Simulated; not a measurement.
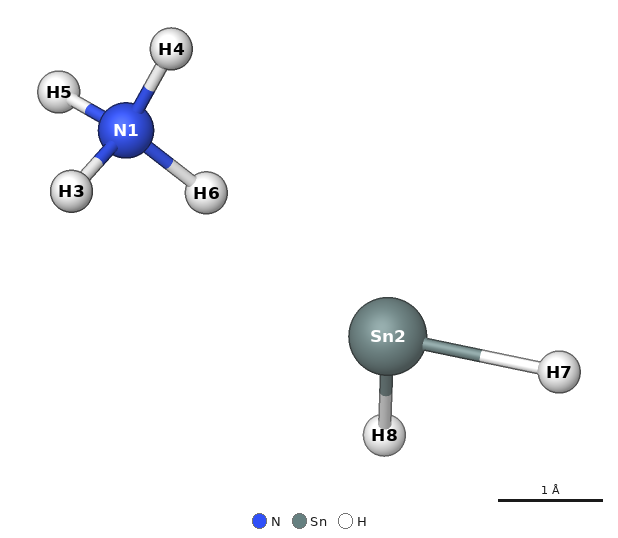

Atoms carry their numbers in the input. State: charge +1, singlet. The geometry was computed by an optimisation with PBE-D4/def2-SVP. No frequency run is at hand to confirm it as a minimum.

List the bonds and their lengths.

```
  bond  length (Å)
 N1–H3       1.036
 N1–H4       1.036
 N1–H5       1.036
 N1–H6       1.096
Sn2–H7       1.758
Sn2–H8       1.758
```

The run behind this (8 atoms in its input) took 96 s on 2 threads of Intel Xeon at 2.5 GHz. The host was shared with other jobs. The program was a development build.
